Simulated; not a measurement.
## Gap series from Pt(110) / 4.75 Å vacuum / Pt(110)

Wanted: the decay constant and apparent barrier from a series of gaps about Pt(110) / 4.75 Å vacuum / Pt(110).

Program: an electronic-structure code. Level of theory: plane-wave DFT, PBEsol, PAW files; density and current solved under bias between two reservoirs (Landauer), atoms on ideal sites; PAW set soft_1. Results are calculated unless marked as measured.

### Step 1. Starting point

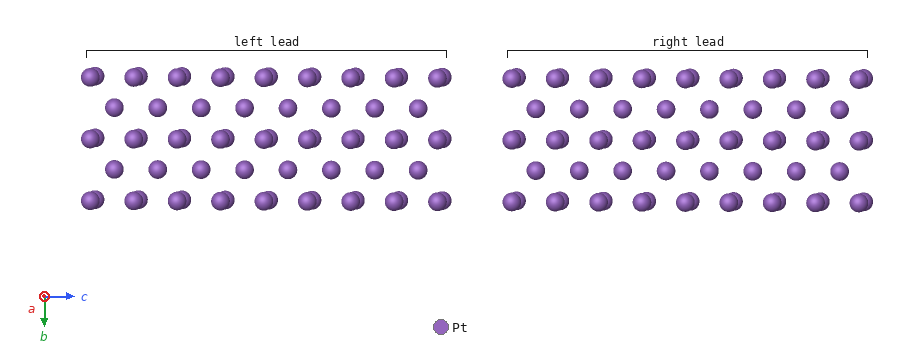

The starting structure, seen from the side, with the c axis across the page (platinum purple). 1×2×1 cells are drawn. Some periodic images of atoms are drawn too.

The cell holds 34 atoms: 34 Pt. Cell: a = 2.773 Å, b = 3.922 Å, c = 63.120 Å, α = 90.0°, β = 90.0°, γ = 90.0°. It derives from Pt. Regions: left lead, 17 atoms (17 Pt); right lead, 17 atoms (17 Pt). Vacuum lies along c.

### Step 2. Gap of 4.75 Å

The density is solved on a 7×5 mesh with one point along the slab's normal, since vacuum closes the cell; the transmission takes a finer 16×12 mesh, because tunnelling weighs small parts of the zone. The current is taken at 300 K, and the energy step of 0.036 eV resolves that Fermi function; the density is filled with the wider smearing of 0.1 eV, which the coarser mesh needs. The outer part of each lead acts as a reservoir.

The input, input.yaml:

```yaml
crystal:
  lattice:
    - [2.7731313745, 0.0, 0.0]
    - [0.0, 3.9218, 0.0]
    - [0.0, 0.0, 63.1201019913]
  atoms:
    - { symbol: Pt, position: [0.0, 0.0, 0.1108996941] }
    - { symbol: Pt, position: [0.5, 0.5, 0.1328667956] }
    - { symbol: Pt, position: [0.0, 0.0, 0.1548338971] }
    - { symbol: Pt, position: [0.5, 0.5, 0.1768009986] }
    - { symbol: Pt, position: [0.0, 0.0, 0.1987681001] }
    - { symbol: Pt, position: [0.5, 0.5, 0.2207352016] }
    - { symbol: Pt, position: [0.0, 0.0, 0.2427023031] }
    - { symbol: Pt, position: [0.5, 0.5, 0.2646694046] }
    - { symbol: Pt, position: [0.0, 0.0, 0.2866365061] }
    - { symbol: Pt, position: [0.5, 0.5, 0.3086036076] }
    - { symbol: Pt, position: [0.0, 0.0, 0.3305707091] }
    - { symbol: Pt, position: [0.5, 0.5, 0.3525378106] }
    - { symbol: Pt, position: [0.0, 0.0, 0.3745049121] }
    - { symbol: Pt, position: [0.5, 0.5, 0.3964720136] }
    - { symbol: Pt, position: [0.0, 0.0, 0.4184391151] }
    - { symbol: Pt, position: [0.5, 0.5, 0.4404062166] }
    - { symbol: Pt, position: [0.0, 0.0, 0.4623733181] }
    - { symbol: Pt, position: [0.0, 0.0, 0.5376266819] }
    - { symbol: Pt, position: [0.5, 0.5, 0.5595937834] }
    - { symbol: Pt, position: [0.0, 0.0, 0.5815608849] }
    - { symbol: Pt, position: [0.5, 0.5, 0.6035279864] }
    - { symbol: Pt, position: [0.0, 0.0, 0.6254950879] }
    - { symbol: Pt, position: [0.5, 0.5, 0.6474621894] }
    - { symbol: Pt, position: [0.0, 0.0, 0.6694292909] }
    - { symbol: Pt, position: [0.5, 0.5, 0.6913963924] }
    - { symbol: Pt, position: [0.0, 0.0, 0.7133634939] }
    - { symbol: Pt, position: [0.5, 0.5, 0.7353305954] }
    - { symbol: Pt, position: [0.0, 0.0, 0.7572976969] }
    - { symbol: Pt, position: [0.5, 0.5, 0.7792647984] }
    - { symbol: Pt, position: [0.0, 0.0, 0.8012318999] }
    - { symbol: Pt, position: [0.5, 0.5, 0.8231990014] }
    - { symbol: Pt, position: [0.0, 0.0, 0.8451661029] }
    - { symbol: Pt, position: [0.5, 0.5, 0.8671332044] }
    - { symbol: Pt, position: [0.0, 0.0, 0.8891003059] }
kpoints:
  mp_grid: { grid: [7, 5, 1] }
hamiltonian:
  xc: pbesol
  pseudopotentials: { kind: paw, paw: { folder: soft_1 }, xc_functional: pbe }
scf:
  occupations: { method: fermi_dirac, width: 0.1 }
  max_iter: 80
output:
  current_voltage:
    leads: [[7, 9], [24, 26]]
    bias: [0.6]
    kmesh: [16, 12]
    de: 0.036
    electrode_ends: [16, 17]
  write_potential: true
  write_density: true
  volumetric_format: npy
  elf: true
```

Started as:

```
$ dft run input.yaml --threads 4 --pin off --max-ram 15360MiB --backend cpu --events-out ev --progress --plain --runs-dir out
```

Numbers of over 12 decimals in the logs are rounded to 6 here.

Log:

```text
Engine: dft, aarch64-unknown-linux-gnu
Pseudopotentials: kind: paw
Pseudopotential: Pt, paw, valence charge 18, recommended cutoff 420 eV (normal), soft_1/Pt.paw
Functional definition: PBEsol
  exchange = pbesol_x
  correlation = pbesol_c
Crystal: 34 atoms, lattice volume = 686.473 Å³
Basis set: ecut = 420 eV, 13399 PW (Γ)
Bands: 368, of which v1, the nominal top of the filled ones, is band 306 counted from 1 (305 counted from 0)
Symmetry: 8 space group operations
Space group: Pmmm (ITA 47), of the structure as read, at distance tolerance 8.8e-5 Å
k-points: 12 of 35
Non-local potential: Pt, projectors of the file, l = 0: 3, l = 1: 2, l = 2: 2, l = 3: 1
PAW form: soft (Blöchl's): semilocal exchange-correlation on the pseudo side does not see the compensation charge
PAW frozen core: Pt, regenerated for the run's functional, and the local potential with it (the file was generated under x = pbe(κ = 0.804, μ = 0.219515), c = pbe(β = 0.066725))
PAW one-centre angular grid: Pt, 590 points (default); XC on 64 Gauss nodes
Initial density: superposition of atomic densities (neutral atoms: chi_scale 0, normalization atom)
Initial wavefunctions: pseudopotential atomic-orbital guess
Functional: x = pbesol(κ = 0.804, μ = 0.123457), c = pbesol(β = 0.046)
SCF iter   1: F=—  HF=-421111.566520 eV  |F-HF|=—  |Δ(HF+E_count)|=         —  Δρ=8.24e-2  dr2=9.88e1  ethr=3.10e-3  ⟨swp⟩=6.3  Hψ=16789  notcnv=0  defer=203
preconditioner: auto → LDOS  [metal: Δε(μ)=0.004 eV  Ē_g=8.028 eV  σ=0.100 eV  W_gap=0.01  n_scr=196 (ndim 8)  ℏωp=26.1 eV  f_vac=0.224  D(μ)=57.82/eV (n_scr^D=656)  β→1.0]
SCF iter   2: F=—  HF=-421109.249537 eV  |F-HF|=—  |Δ(HF+E_count)|=    2.32e0  Δρ=7.15e-2  dr2=3.52e1  ethr=3.10e-3  ⟨swp⟩=3.0  Hψ=11103  notcnv=0  defer=362
SCF iter   3: F=—  HF=-421097.787744 eV  |F-HF|=—  |Δ(HF+E_count)|=    1.15e1  Δρ=1.28e-2  dr2=3.31e0  ethr=3.10e-3  ⟨swp⟩=2.0  Hψ=8338  notcnv=0  defer=399
SCF iter   4: F=—  HF=-421097.420046 eV  |F-HF|=—  |Δ(HF+E_count)|=   3.68e-1  Δρ=2.74e-3  dr2=2.85e-1  ethr=5.42e-4  ⟨swp⟩=2.2  Hψ=6984  notcnv=0  defer=399
SCF iter   5: F=—  HF=-421097.401425 eV  |F-HF|=—  |Δ(HF+E_count)|=   1.86e-2  Δρ=1.61e-3  dr2=6.11e-2  ethr=4.65e-5  ⟨swp⟩=2.1  Hψ=6005  notcnv=0  defer=399
SCF iter   6: F=—  HF=-421097.399622 eV  |F-HF|=—  |Δ(HF+E_count)|=   1.80e-3  Δρ=7.13e-4  dr2=1.58e-2  ethr=9.98e-6  ⟨swp⟩=2.0  Hψ=5657  notcnv=0  defer=399
SCF iter   7: F=—  HF=-421097.398432 eV  |F-HF|=—  |Δ(HF+E_count)|=   1.19e-3  Δρ=3.59e-4  dr2=2.71e-3  ethr=2.59e-6  ⟨swp⟩=2.0  Hψ=5655  notcnv=0  defer=399
SCF iter   8: F=—  HF=-421097.398259 eV  |F-HF|=—  |Δ(HF+E_count)|=   1.73e-4  Δρ=9.73e-5  dr2=2.21e-4  ethr=4.42e-7  ⟨swp⟩=2.0  Hψ=6000  notcnv=0  defer=399
SCF iter   9: F=—  HF=-421097.398251 eV  |F-HF|=—  |Δ(HF+E_count)|=   7.59e-6  Δρ=4.98e-5  dr2=5.93e-5  ethr=3.61e-8  ⟨swp⟩=1.9  Hψ=5715  notcnv=0  defer=399
SCF iter  10: F=—  HF=-421097.397465 eV  |F-HF|=—  |Δ(HF+E_count)|=   7.86e-4  Δρ=2.12e-5  dr2=1.37e-5  ethr=9.69e-9  ⟨swp⟩=1.4  Hψ=4519  notcnv=0  defer=399
SCF iter  11: F=—  HF=-421097.397464 eV  |F-HF|=—  |Δ(HF+E_count)|=   5.29e-7  Δρ=6.72e-6  dr2=8.84e-7  ethr=2.24e-9  ⟨swp⟩=2.0  Hψ=5419  notcnv=0  defer=399
SCF iter  12: F=—  HF=-421097.397464 eV  |F-HF|=—  |Δ(HF+E_count)|=   2.26e-8  Δρ=2.72e-6  dr2=2.94e-7  ethr=1.45e-10  ⟨swp⟩=2.0  Hψ=6090  notcnv=0  defer=399
SCF iter  13: F=-421097.397464 eV  HF=-421097.397464 eV  |F-HF|=4.60e-8  |Δ(HF+E_count)|=   5.18e-9  Δρ=1.38e-6  dr2=4.94e-8  ethr=1.63e-11  ⟨swp⟩=12.9  Hψ=18271  notcnv=0
SCF 1 converged in 13 iterations: F = -421097.397464 eV  dr2 = 4.94e-8
  greatest PAW one-centre occupation: 1.000 electrons in one spin orbital (limit 2), on the Pt atom at site 26 (counted from 0), in its partial waves of l = 0
bias +0 V, iteration  1: dr2 3.84e-1 eV, mean Fermi level 15.9515 eV
bias +0 V, iteration  2: dr2 8.68e-3 eV, mean Fermi level 15.9500 eV
bias +0 V, iteration  3: dr2 4.94e-3 eV, mean Fermi level 15.9530 eV
bias +0 V, iteration  4: dr2 4.73e-4 eV, mean Fermi level 15.9521 eV
bias +0 V, iteration  5: dr2 1.15e-4 eV, mean Fermi level 15.9527 eV
bias +0 V, iteration  6: dr2 1.35e-5 eV, mean Fermi level 15.9525 eV
bias +0 V, iteration  7: dr2 3.16e-6 eV, mean Fermi level 15.9527 eV
bias +0 V, iteration  8: dr2 3.94e-7 eV, mean Fermi level 15.9525 eV
bias +0 V, iteration  9: dr2 4.44e-8 eV, mean Fermi level 15.9526 eV
bias +0.6 V, iteration  1: dr2 3.63e3 eV, mean Fermi level 16.0047 eV
bias +0.6 V, iteration  2: dr2 8.37e2 eV, mean Fermi level 15.9616 eV
bias +0.6 V, iteration  3: dr2 9.60e0 eV, mean Fermi level 15.9523 eV
bias +0.6 V, iteration  4: dr2 1.26e0 eV, mean Fermi level 15.9535 eV
bias +0.6 V, iteration  5: dr2 1.07e-2 eV, mean Fermi level 15.9539 eV
bias +0.6 V, iteration  6: dr2 6.38e-3 eV, mean Fermi level 15.9536 eV
bias +0.6 V, iteration  7: dr2 2.16e-4 eV, mean Fermi level 15.9538 eV
bias +0.6 V, iteration  8: dr2 5.49e-4 eV, mean Fermi level 15.9537 eV
bias +0.6 V, iteration  9: dr2 1.23e-5 eV, mean Fermi level 15.9537 eV
bias +0.6 V, iteration 10: dr2 1.13e-6 eV, mean Fermi level 15.9537 eV
bias +0.6 V, iteration 11: dr2 4.52e-7 eV, mean Fermi level 15.9537 eV
bias +0.6 V, iteration 12: dr2 1.05e-7 eV, mean Fermi level 15.9537 eV
bias +0.6 V, iteration 13: dr2 3.71e-8 eV, mean Fermi level 15.9537 eV
transmission: 268 of 2646 steps passed
transmission: 532 of 2646 steps passed
[...]
transmission: 2646 of 2646 steps passed
WARN: The output density's exchange-correlation potential varies sharply where the density is thin. Do not read a vacuum level from v_tot or v_xc, or from such a field of the output density. On a cell that repeats whose density bears no net charge and no dipole along the vacuum's axis use v_es (v_loc + v_h of the components); under efield.dipole_correction with no amplitude use v_es + v_field, which holds any externa [...]
SCF converged after 13 iterations
Free energy (F): -421097.397464 eV
Harris-Foulkes:  -421097.397464 eV  (|F-HF|=4.60e-8)
Internal energy: -421095.442589 eV  (E = F + TS)
E sigma→0 (E₀):  -421096.420026 eV
Entropy (-TS):   -1.954876 eV (-57.496 meV/atom)
Fermi energy:    15.946157 eV
--- Per-component energies (eV) ---
  E_band       = -8864.261646
  E_kinetic    = 20280.987308
  E_local      = -1103639.451215  (includes V_loc(G=0)·N_el)
  E_nonlocal   = 7045.728970
  E_hartree    = 543761.792303
  E_xc         = -7843.307690
  E_vxc        = -9195.623543  (∫ρ·V_xc dr)
  E_paw        = -317759.366740  (= ΣΔE_a)
  E_vpaw       = -10879.430480  (= ΣTr[D̂ρ^β])
  E_aug_tail   = 0.038842  (compensation charges beyond the density's cutoff)
  E_ewald      = 437048.376572
  E_core_change = 9.759062  (= ΣΔE_core)
  E_smearing   = -1.954876  (= −TS)
  E_closure    = 0.000000  (closes the sum)
  Σ components = -421097.397464   (vs F -421097.397464, Δ=0.00e0)
--- Band table (eV; the first three rows and the last of 12) ---
  k-point 0: bands = [... 302 lower, 15.5717, 15.7400, 15.7964, 15.7965, 15.8048, 15.8058, 15.9218, 15.9222, ... 58 higher]
  k-point 1: bands = [... 302 lower, 15.5589, 15.6569, 15.7192, 15.7193, 15.7490, 15.7499, 15.9421, 15.9422, ... 58 higher]
  k-point 2: bands = [... 302 lower, 15.5040, 15.5095, 15.6513, 15.6514, 15.6641, 15.6647, 15.7075, 15.7357, ... 58 higher]
  k-point 11: bands = [... 302 lower, 16.0152, 16.0423, 16.1632, 16.1633, 16.1825, 16.1924, 16.4158, 16.4255, ... 58 higher]
--- Current–voltage curve ---
  leads      : [7, 9] from 7.00 to 29.19 and [24, 26] from 33.94 to 56.12 Å, reservoirs outside 21.12 and 42.00
  electrodes : end at 29.19 and 33.94 Å
  density    : 383 bands, filled at a thermal energy of 1.000e-1 eV; current at 300 K
  bias (V)   current (A)   every other point   every other energy   edges, levels   drop (V)   electrons moved   misfit (meV)   iterations
        +0      0.0000e0            0.0000e0             0.0000e0        0.0000e0     +0.000            0.00e0           64.8   9
      +0.6     6.1961e-6           6.1897e-6            6.1914e-6       1.5616e-7     +0.585           1.36e-2           65.7   13
  At 0 V the conductance is 1.5574e-5 S, 1.4320e14 S/m².
```

Run time: 21 min. Hardware: 4 threads of Arm Neoverse V2, shared host; peak memory 8 GiB.

The column dr2 measures how far the density is from self-consistency, as an energy; F and HF (Harris–Foulkes) agree once it is small.

Numbers from this step:

```
free energy                               : -421097.3975 eV
energy at zero smearing                   : -421096.4200 eV
Fermi energy                              : 15.95 eV
conductance at 0 V                        : 1.43e14 S/m²
conductance at 0 V per cell               : 0.2010 G₀
current at 0.6 V                          : 6.20e-6 A
voltage drop at 0.6 V                     : 0.5849 V
cell area                                 : 10.88 Å²
I/V at the lowest positive bias, per cell : 0.1333 G₀
```

Cell area 10.876 Å². The current through one cell, I by bias:

| bias (V) | current through one cell, I (μA) |
| --- | --- |
| 0.000 | 0 |
| 0.600 | 6.20 |

Curves for up to five of the biases; the window between the two Fermi levels is ±V/2. Transmission per spin, zone mean against energy, zero at the mean Fermi level; read off at these points:

| energy (eV) | 0 V | 0.6 V |
| --- | --- | --- |
| -0.576 | - | 0.150 |
| -0.432 | - | 0.157 |
| -0.324 | - | 0.159 |
| -0.216 | 0.237 | 0.126 |
| -0.180 | 0.231 | 0.124 |
| -0.072 | 0.217 | 0.127 |
| 0.000 | 0.204 | 0.134 |
| 0.072 | 0.166 | 0.130 |
| 0.144 | 0.180 | 0.137 |
| 0.180 | 0.137 | 0.127 |
| 0.324 | - | 0.121 |
| 0.432 | - | 0.110 |
| 0.576 | - | 0.112 |

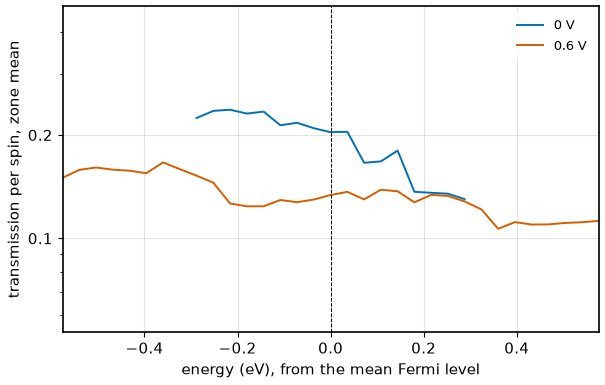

Transmission per spin, zone mean against energy.

Table of open channels of the leads at 0 V, zone mean by energy, zero at the Fermi level:

| energy (eV) | channels left | channels right |
| --- | --- | --- |
| -0.288 | 3.22 | 3.22 |
| -0.252 | 3.27 | 3.27 |
| -0.216 | 3.36 | 3.36 |
| -0.180 | 3.36 | 3.36 |
| -0.144 | 3.41 | 3.41 |
| -0.108 | 3.11 | 3.11 |
| -0.072 | 3.08 | 3.08 |
| -0.036 | 3.02 | 3.02 |
| 0.000 | 3.14 | 3.14 |
| 0.036 | 2.84 | 2.84 |
| 0.072 | 2.57 | 2.57 |
| 0.108 | 2.35 | 2.35 |
| 0.144 | 2.17 | 2.17 |
| 0.180 | 2.01 | 2.01 |
| 0.216 | 1.99 | 1.99 |
| 0.252 | 1.94 | 1.94 |
| 0.288 | 1.84 | 1.84 |

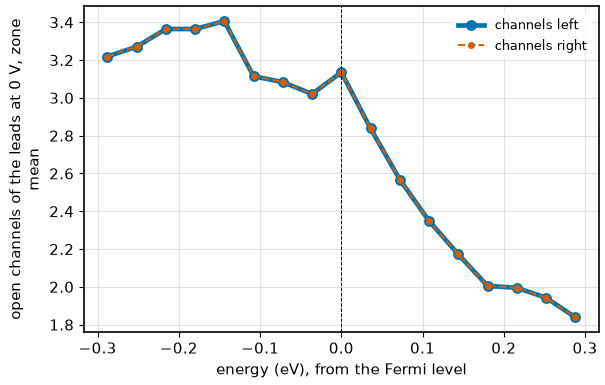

Open channels of the leads at 0 V, zone mean against energy.

Hartree potential energy less that at 0 V, planar mean, 0.6 V against z:

| z (Å) | Hartree potential energy less that at 0 V, planar mean, 0.6 V (eV) |
| --- | --- |
| 0.0 | -4.7e-4 |
| 2.5 | 0.133 |
| 5.0 | 0.263 |
| 7.5 | 0.301 |
| 10.0 | 0.301 |
| 12.5 | 0.300 |
| 15.0 | 0.298 |
| 17.5 | 0.295 |
| 20.0 | 0.292 |
| 22.5 | 0.294 |
| 25.0 | 0.293 |
| 27.5 | 0.291 |
| 30.0 | 0.262 |
| 32.5 | -0.202 |
| 35.0 | -0.288 |
| 37.5 | -0.292 |
| 40.0 | -0.292 |
| 42.5 | -0.292 |
| 45.0 | -0.294 |
| 47.5 | -0.295 |
| 50.0 | -0.297 |
| 52.5 | -0.298 |
| 55.0 | -0.299 |
| 57.5 | -0.286 |
| 60.0 | -0.167 |
| 62.5 | -0.0335 |

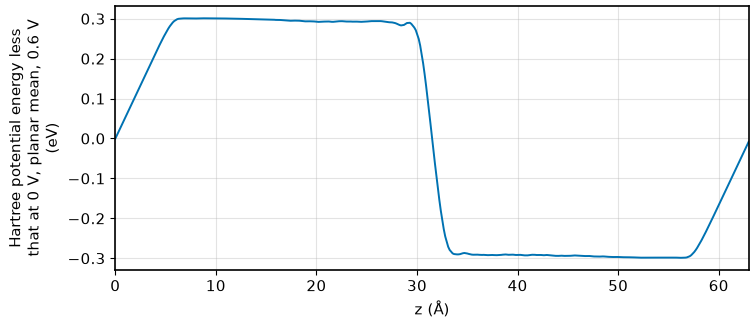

Hartree potential energy less that at 0 V, planar mean, 0.6 V against z.

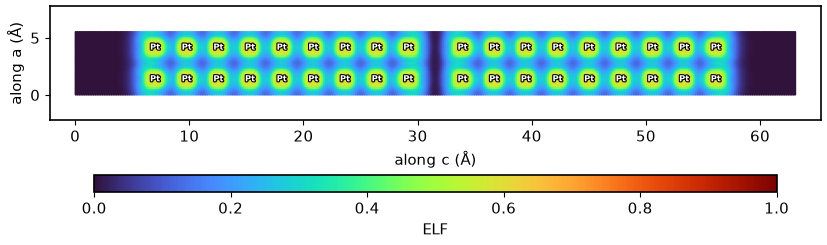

ELF in the ca plane at fractional y = 0.000, with atoms of Pt within 0.2 Å of it. It is the smooth field of the valence electrons, not physical close to the nuclei. The map starts off the cell's origin, so that atoms lie inside it.

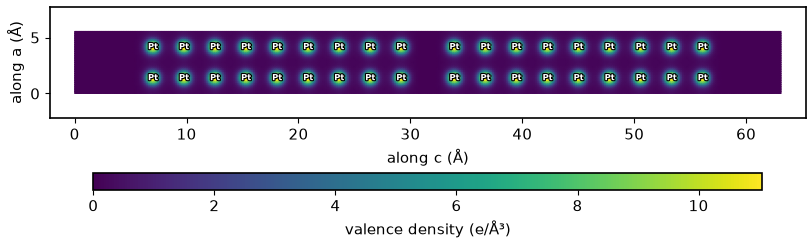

Valence density in the ca plane at fractional y = 0.000, with atoms of Pt within 0.2 Å of it. It is the smooth field of the valence electrons, not physical close to the nuclei. The map starts off the cell's origin, so that atoms lie inside it.

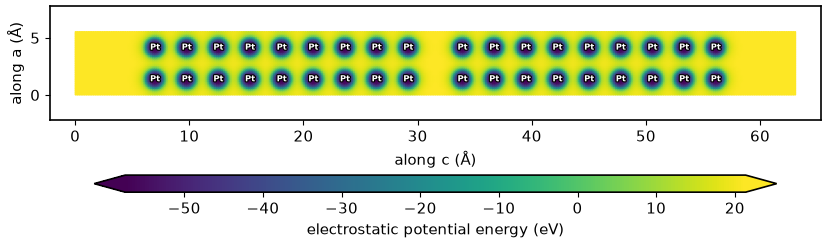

Electrostatic potential energy in the ca plane at fractional y = 0.000, with atoms of Pt within 0.2 Å of it. With pseudopotentials it is smooth inside the atoms' cores, unlike the true potential. The map starts off the cell's origin, so that atoms lie inside it.

I/V at 0.6 V is 0.1333 G0 per cell. The conductance at 0 V is 1.5 times that: the 0 V transmission averaged over ±0.3 eV is 0.19; the step from there to 0.13 is the change of the transmission under bias.

By hand: at 0.6 V the transmission averages 0.133 per spin between −V/2 and V/2, so I ≈ G0 T V = 7.748×10⁻⁵ S × 0.133 × 0.6 V = 6.2e-6 A, against 6.2e-6 A from the program's sum.

(Continued in part 2 of 2.)

[Logs are printed without paths, hosts, clocks, repeated set-up lines and the standing remarks that a program may print on its own settings, such as how far it seeks lower states.]

[Hosts, paths, dates, database ids (printed as entryN), source tags and the programs' standing remarks are cut or masked in the printed files.]
